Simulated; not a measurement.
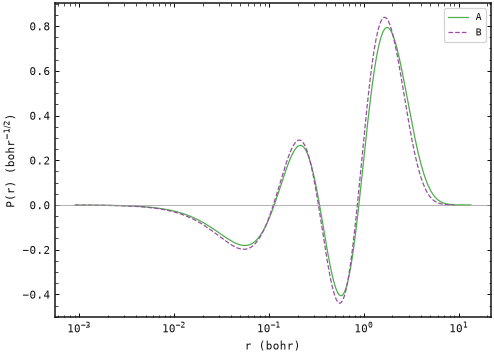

Two nuclei with the same 54 electrons, [Xe], were computed: Ba²⁺; Cs⁺. Computed with the in-house radial solver: scalar-relativistic Kohn-Sham, LB94 model potential, spin-polarised, spherical densities, finite nucleus.

The plot shows P(r) = r R(r) of the 5p down orbital in both runs (large components where relativistic).

### Assign A and B.

A is Cs⁺ (⟨r⟩ = 2.06 bohr, eigenvalue −24.0 eV); B is Ba²⁺ (⟨r⟩ = 1.89 bohr, eigenvalue −36.9 eV). The larger nuclear charge pulls the orbital in.

Time and hardware: of two timed runs behind this, the shorter took 8.7 s of wall time and the longer 9 s, on one thread (processor not recorded).
